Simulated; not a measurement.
## Run report: Cd₄SeS₃, geometry relaxation (part 1 of 2)

Cd₄SeS₃ (P3m1, 8 atoms in the cell), computed with DFT PBE, scalar-relativistic, plane waves, PAW, no spin polarisation.

The structure was made by a generator, so it may or may not be a known phase.

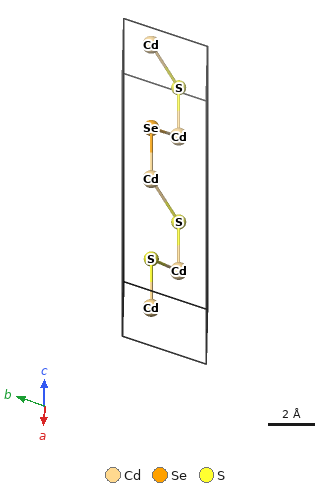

Figure 1. The structure as given in the input (ball-and-stick view of the cell of the calculation, seen at an oblique angle). An atom can appear more than once, as a periodic image. Near neighbours in the periodic cell (some may lie outside the picture): Cd has 4 S at 2.57 to 2.58 Å; Cd has 3 S at 2.58 Å and 1 Se at 2.69 Å; Cd has 1 S at 2.57 Å and 3 Se at 2.64 Å; Se has 4 Cd at 2.64 to 2.69 Å; S has 4 Cd at 2.57 to 2.58 Å.

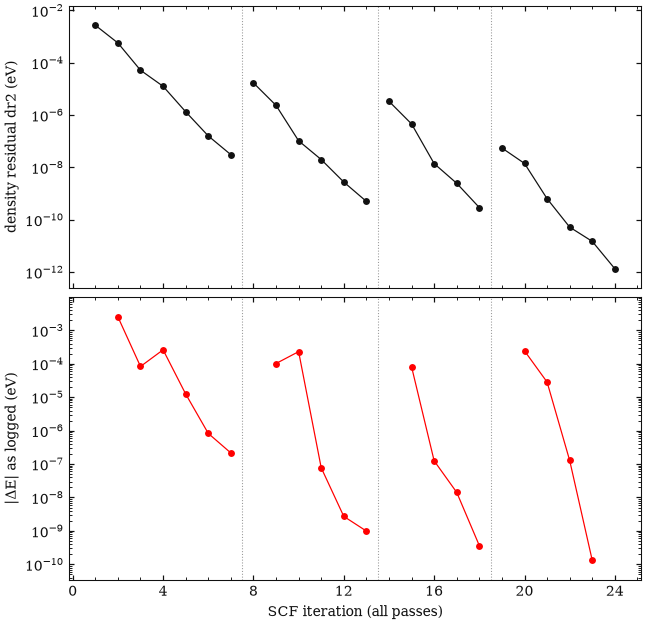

Figure 2. Convergence of the self-consistent field: density residual dr2 and size of the energy change against the SCF iteration. The dotted lines part the SCF passes of the relaxation: geometry steps, rejected trials and re-solves on a re-selected basis. The passes take 7, 6, 5 and 6 iterations.

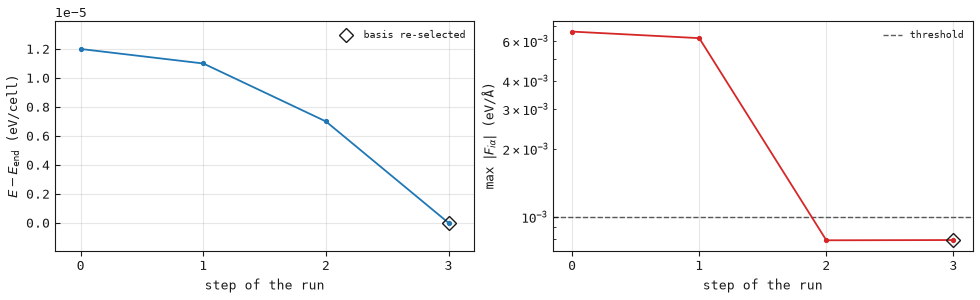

Figure 3. Progress of the relaxation, step by step (the first geometry is step 0 here and step 1 in the log). The energy falls by next to nothing (0.0 meV per cell of the calculation) in 2 geometry steps. Largest force component: 0.0066 eV/Å at the start, 0.00079 eV/Å at the end. The pressure goes from 0.00 to 0.00 GPa. No atom moves by more than 0.005 Å. The cell stays as it was. The space group stays P3m1 (No. 156). A last SCF at the same geometry on a re-selected plane-wave basis shifts the energy by next to nothing (0.0 meV per cell of the calculation). (Atoms are counted from 1 in the order of the input.)

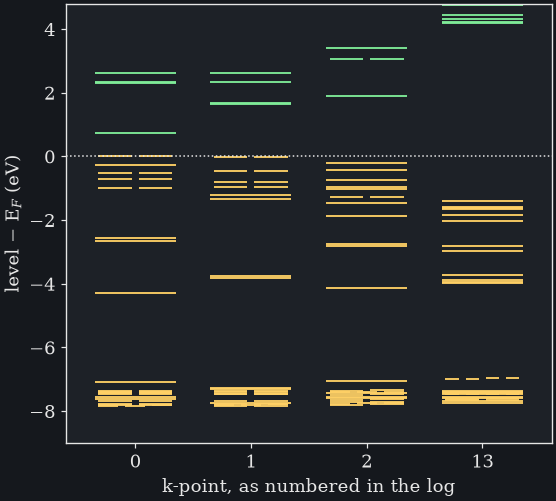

Figure 4. Kohn–Sham levels near the Fermi level (dotted) at the few k-points that the log prints; levels within 0.02 eV of each other stand side by side. Among these points the highest filled and lowest empty levels are 0.74 eV apart, which is the gap on the mesh.

The input and output of the run follow.

The input:
```yaml
crystal:
  lattice:
    - [4.2414692135, 0.0, 0.0]
    - [-2.1207346068, 3.6732200883, 0.0]
    - [0.0, 0.0, 13.8270021]
  atoms:
    - { symbol: Cd, position: [0.3333333333, 0.6666666667, 0.004775] }
    - { symbol: Cd, position: [0.3333333333, 0.6666666667, 0.494274] }
    - { symbol: Cd, position: [0.6666666667, 0.3333333333, 0.249536] }
    - { symbol: Cd, position: [0.6666666667, 0.3333333333, 0.760434] }
    - { symbol: Se, position: [0.3333333333, 0.6666666667, 0.688505] }
    - { symbol: S, position: [0.3333333333, 0.6666666667, 0.190831] }
    - { symbol: S, position: [0.6666666667, 0.3333333333, 0.435619] }
    - { symbol: S, position: [0.6666666667, 0.3333333333, 0.946027] }
basis:
  ecutwfc: 420
kpoints:
  mp_grid: { grid: [6, 6, 2] }
hamiltonian:
  xc: pbe
scf:
  occupations: { method: fixed }
output:
  forces: true
  stress: true
  eigenvalues: true
relax:
  adjacent_minimum: "off"
  f_tol: 0.001
  max_steps: 60
  cell: { stress_tol: 0.01 }
```

Launched with:
```bash
dft run input.yaml --threads 4 --pin off --max-ram 8192MiB --backend cpu --events-out ev --progress --plain --runs-dir out
```

Log:
```
Engine: dft, x86_64-unknown-linux-gnu
Pseudopotentials: kind: paw
Pseudopotential: Cd, paw, valence charge 20, recommended cutoff 420 eV (normal), Cd.paw
Pseudopotential: Se, paw, valence charge 16, recommended cutoff 420 eV (normal), Se.paw
Pseudopotential: S, paw, valence charge 6, recommended cutoff 420 eV (normal), S.paw
Functional definition: PBE
  parameter kappa = 0.804
  parameter beta = 0.06672455060314922
  exchange = pbe_x(kappa = kappa, mu = beta*pi^2/3)
  correlation = pbe_c(beta = beta)
Crystal: 8 atoms, lattice volume = 215.423 Å³
Basis set: ecut = 420 eV, 4193 PW (Γ), exchange–correlation on 60×60×192 points (8 copies of the dense FFT grid, shifted against one another)
Bands: 69, of which v1, the nominal top of the filled ones, is band 57 counted from 1 (56 counted from 0)
Symmetry: 6 space group operations
Space group: P3m1 (ITA 156), of the structure as read, at distance tolerance 6.0e-5 Å
k-points: 14 of 72 (time reversal used)
Non-local potential: Cd, projectors of the file, l = 0: 3, l = 1: 2, l = 2: 2, l = 3: 1
Non-local potential: Se, projectors of the file, l = 0: 2, l = 1: 2, l = 2: 3, l = 3: 1
Non-local potential: S, projectors of the file, l = 0: 2, l = 1: 2, l = 2: 2
PAW form: soft (Blöchl's): semilocal exchange-correlation on the pseudo side does not see the compensation charge
PAW one-centre angular grid: Cd, 590 points (default); XC on 64 Gauss nodes
PAW one-centre angular grid: Se, 590 points (default); XC on 64 Gauss nodes
PAW one-centre angular grid: S, 110 points (default); XC on 64 Gauss nodes
Initial density: superposition of atomic densities (neutral atoms: chi_scale 0, normalization atom), corrected by the library's trained network
Initial wavefunctions: pseudopotential atomic-orbital guess
Functional: x = pbe(κ = 0.804, μ = 0.2195149727645171), c = pbe(β = 0.06672455060314922)
SCF iter   1: F=—  HF=-41198.234945 eV  |F-HF|=—  |Δ(HF+E_count)|=         —  Δρ=7.03e-4  dr2=2.71e-3  ethr=1.77e-3  ⟨swp⟩=4.9  Hψ=2898  notcnv=0  defer=134
preconditioner: auto → Resta (q_TF=auto, 2.454 Å⁻¹)  ε∞=4.5  [insulator: Δε(μ)=0.721 eV  Ē_g=11.418 eV  n_scr=52 (ndim 8)  ℏωp=21.5 eV  f_vac=0.163  ε∞_Penn≈4.5]
SCF iter   2: F=—  HF=-41198.237471 eV  |F-HF|=—  |Δ(HF+E_count)|=   2.53e-3  Δρ=3.73e-4  dr2=5.69e-4  ethr=2.38e-6  ⟨swp⟩=2.0  Hψ=1652  notcnv=0  defer=140
SCF iter   3: F=—  HF=-41198.237554 eV  |F-HF|=—  |Δ(HF+E_count)|=   8.31e-5  Δρ=1.39e-4  dr2=5.18e-5  ethr=4.99e-7  ⟨swp⟩=2.0  Hψ=1421  notcnv=0  defer=140
SCF iter   4: F=—  HF=-41198.237293 eV  |F-HF|=—  |Δ(HF+E_count)|=   2.62e-4  Δρ=6.29e-5  dr2=1.26e-5  ethr=4.54e-8  ⟨swp⟩=2.1  Hψ=1322  notcnv=0  defer=100
SCF iter   5: F=—  HF=-41198.237305 eV  |F-HF|=—  |Δ(HF+E_count)|=   1.25e-5  Δρ=1.94e-5  dr2=1.34e-6  ethr=1.11e-8  ⟨swp⟩=2.0  Hψ=1385  notcnv=0  defer=110
SCF iter   6: F=—  HF=-41198.237306 eV  |F-HF|=—  |Δ(HF+E_count)|=   8.28e-7  Δρ=7.58e-6  dr2=1.60e-7  ethr=1.17e-9  ⟨swp⟩=2.0  Hψ=1451  notcnv=0  defer=112
SCF iter   7: F=-41198.237306 eV  HF=-41198.237306 eV  |F-HF|=2.66e-8  |Δ(HF+E_count)|=   2.15e-7  Δρ=3.12e-6  dr2=3.07e-8  ethr=8.77e-11  ⟨swp⟩=10.9  Hψ=4904  notcnv=0
SCF 1 converged in 7 iterations: F = -41198.237306 eV  dr2 = 3.07e-8
  greatest PAW one-centre occupation: 1.000 electrons in one spin orbital (limit 2), on the Cd atom at site 3 (counted from 0), in its partial waves of l = 0
relax step   1: F+E_penalty+E_count = -41198.23730623 eV  Δ(F+E_penalty+E_count) = +0.000e0 eV  max|allowed force component| = 6.625e-3 eV/Å  Δτ_max = 0.0000 Å  P = +0.004 GPa  Ω = 215.423 Å³  (7 SCF iters, dr2 threshold 1.00e-7 eV, accepted)
Crystal: 8 atoms, lattice volume = 215.440 Å³
Initial density: handed on by an earlier stage of this run
Initial wavefunctions: those handed on with the density
iter 1 solved again at ethr=1.47e-8 eV; its pass at ethr=3.10e-3 eV (dr2=1.67e-5 eV) is discarded
SCF iter   1: F=—  HF=-41198.237641 eV  |F-HF|=—  |Δ(HF+E_count)|=         —  Δρ=9.03e-5  dr2=1.70e-5  ethr=1.47e-8  ⟨swp⟩=2.5  Hψ=3160  notcnv=0  defer=90
preconditioner: auto → Resta (q_TF=auto, 2.454 Å⁻¹)  ε∞=4.5  [insulator: Δε(μ)=0.743 eV  Ē_g=11.405 eV  n_scr=52 (ndim 8)  ℏωp=21.5 eV  f_vac=0.161  ε∞_Penn≈4.5]
SCF iter   2: F=—  HF=-41198.237538 eV  |F-HF|=—  |Δ(HF+E_count)|=   1.02e-4  Δρ=3.99e-5  dr2=2.35e-6  ethr=1.47e-8  ⟨swp⟩=2.0  Hψ=1451  notcnv=0  defer=89
SCF iter   3: F=—  HF=-41198.237307 eV  |F-HF|=—  |Δ(HF+E_count)|=   2.31e-4  Δρ=7.03e-6  dr2=1.04e-7  ethr=2.06e-9  ⟨swp⟩=2.0  Hψ=1451  notcnv=0  defer=89
SCF iter   4: F=—  HF=-41198.237307 eV  |F-HF|=—  |Δ(HF+E_count)|=   7.76e-8  Δρ=2.84e-6  dr2=2.00e-8  ethr=9.14e-11  ⟨swp⟩=2.0  Hψ=1451  notcnv=0  defer=89
SCF iter   5: F=—  HF=-41198.237307 eV  |F-HF|=—  |Δ(HF+E_count)|=   2.72e-9  Δρ=9.32e-7  dr2=2.76e-9  ethr=1.75e-11  ⟨swp⟩=2.1  Hψ=1519  notcnv=0  defer=89
SCF iter   6: F=-41198.237307 eV  HF=-41198.237307 eV  |F-HF|=2.33e-10  |Δ(HF+E_count)|=  9.90e-10  Δρ=3.26e-7  dr2=5.03e-10  ethr=2.41e-12  ⟨swp⟩=8.1  Hψ=4151  notcnv=0
SCF 2 converged in 6 iterations: F = -41198.237307 eV  dr2 = 5.03e-10
relax step   2: F+E_penalty+E_count = -41198.23730713 eV  Δ(F+E_penalty+E_count) = -8.951e-7 eV  max|allowed force component| = 6.197e-3 eV/Å  Δτ_max = 0.0016 Å  P = -0.001 GPa  Ω = 215.440 Å³  energy of the carried Pulay correction = -3.802e-6 eV  (6 SCF iters, dr2 threshold 2.74e-9 eV, accepted)
Crystal: 8 atoms, lattice volume = 215.437 Å³
iter 1 solved again at ethr=2.92e-9 eV; its pass at ethr=3.10e-3 eV (dr2=3.33e-6 eV) is discarded
SCF iter   1: F=—  HF=-41198.237392 eV  |F-HF|=—  |Δ(HF+E_count)|=         —  Δρ=4.02e-5  dr2=3.37e-6  ethr=2.92e-9  ⟨swp⟩=2.0  Hψ=2809  notcnv=0  defer=85
SCF iter   2: F=—  HF=-41198.237311 eV  |F-HF|=—  |Δ(HF+E_count)|=   8.16e-5  Δρ=1.76e-5  dr2=4.59e-7  ethr=2.92e-9  ⟨swp⟩=2.0  Hψ=1451  notcnv=0  defer=85
SCF iter   3: F=—  HF=-41198.237310 eV  |F-HF|=—  |Δ(HF+E_count)|=   1.25e-7  Δρ=2.66e-6  dr2=1.40e-8  ethr=4.03e-10  ⟨swp⟩=2.0  Hψ=1451  notcnv=0  defer=85
SCF iter   4: F=—  HF=-41198.237311 eV  |F-HF|=—  |Δ(HF+E_count)|=   1.42e-8  Δρ=1.02e-6  dr2=2.47e-9  ethr=2.11e-12  ⟨swp⟩=7.5  Hψ=4311  notcnv=0
SCF iter   5: F=-41198.237311 eV  HF=-41198.237311 eV  |F-HF|=9.46e-11  |Δ(HF+E_count)|=  3.64e-10  Δρ=3.33e-7  dr2=2.93e-10  ethr=2.11e-12  ⟨swp⟩=4.0  Hψ=2820  notcnv=0
SCF 3 converged in 5 iterations: F = -41198.237311 eV  dr2 = 2.93e-10
relax step   3: F+E_penalty+E_count = -41198.23731050 eV  Δ(F+E_penalty+E_count) = -3.377e-6 eV  max|allowed force component| = 7.886e-4 eV/Å  Δτ_max = 0.0008 Å  P = +0.000 GPa  Ω = 215.437 Å³  energy of the carried Pulay correction = -3.127e-6 eV  (5 SCF iters, dr2 threshold 2.40e-9 eV, accepted)
Initial wavefunctions: pseudopotential atomic-orbital guess (no wavefunctions were taken with the density)
iter 1 solved again at ethr=8.12e-8 eV; its pass at ethr=3.10e-3 eV (dr2=9.26e-5 eV) is discarded
SCF iter   1: F=—  HF=-41198.237533 eV  |F-HF|=—  |Δ(HF+E_count)|=         —  Δρ=3.47e-5  dr2=5.53e-8  ethr=8.12e-8  ⟨swp⟩=3.0  Hψ=5315  notcnv=0  defer=140
preconditioner: auto → Resta (q_TF=auto, 2.454 Å⁻¹)  ε∞=4.5  [insulator: Δε(μ)=0.743 eV  Ē_g=11.412 eV  n_scr=52 (ndim 8)  ℏωp=21.5 eV  f_vac=0.161  ε∞_Penn≈4.5]
SCF iter   2: F=—  HF=-41198.237289 eV  |F-HF|=—  |Δ(HF+E_count)|=   2.44e-4  Δρ=1.75e-5  dr2=1.42e-8  ethr=4.85e-11  ⟨swp⟩=2.4  Hψ=1690  notcnv=0  defer=120
SCF iter   3: F=—  HF=-41198.237318 eV  |F-HF|=—  |Δ(HF+E_count)|=   2.84e-5  Δρ=1.29e-6  dr2=6.38e-10  ethr=1.25e-11  ⟨swp⟩=2.0  Hψ=1130  notcnv=0  defer=120
SCF iter   4: F=—  HF=-41198.237318 eV  |F-HF|=—  |Δ(HF+E_count)|=   1.28e-7  Δρ=2.29e-7  dr2=5.23e-11  ethr=1.00e-12  ⟨swp⟩=2.1  Hψ=1446  notcnv=0  defer=120
SCF iter   5: F=—  HF=-41198.237318 eV  |F-HF|=—  |Δ(HF+E_count)|=  1.31e-10  Δρ=1.14e-7  dr2=1.49e-11  ethr=1.00e-12  ⟨swp⟩=1.0  Hψ=877  notcnv=0  defer=120
SCF iter   6: F=-41198.237318 eV  HF=-41198.237318 eV  |F-HF|=0.00e0  |Δ(HF+E_count)|=    0.00e0  Δρ=1.96e-8  dr2=1.34e-12  ethr=1.00e-12  ⟨swp⟩=10.9  Hψ=5380  notcnv=0
SCF 4 converged in 6 iterations: F = -41198.237318 eV  dr2 = 1.34e-12
```

Timing: the PBE cell relaxation behind this (8 atoms in its input) took 14 s on 4 threads of Intel Xeon Platinum 8375C (Ice Lake), with a peak memory of 0.76 GiB. The host was shared, and the program was a development build.
